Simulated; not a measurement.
# YN: crystal structure

YN (space group P4/nmm, No. 129), with a = 4.245 Å and c = 3.064 Å. Cell and atoms were relaxed with LDA.

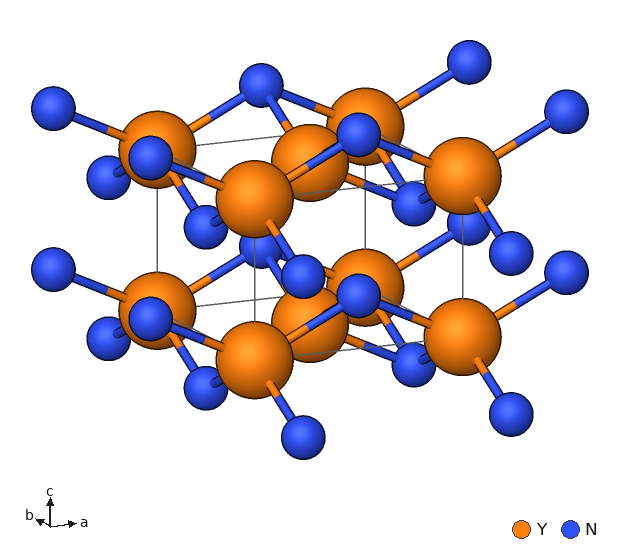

The frame is the conventional cell. Atoms beyond the cell are drawn where they complete the neighbours of those inside.

Around each Y lie four N, 2.35 Å away. Each N is bound to four Y. The bonds drawn link the atoms into layers; none run from one layer to the next.

The conventional cell holds 2 formula units in 55.2 Å³, which makes a density of 6.19 g/cm³. The structure was constructed for the calculation and doesn't come from an experiment.

The run (cell relaxation, LDA, YN, 4 atoms, k-mesh 12×10×10, cutoff 420 eV) took 24 s on 4 threads of Intel Xeon Platinum 8259CL at 2.50GHz (Skylake/Cascade Lake), shared host.
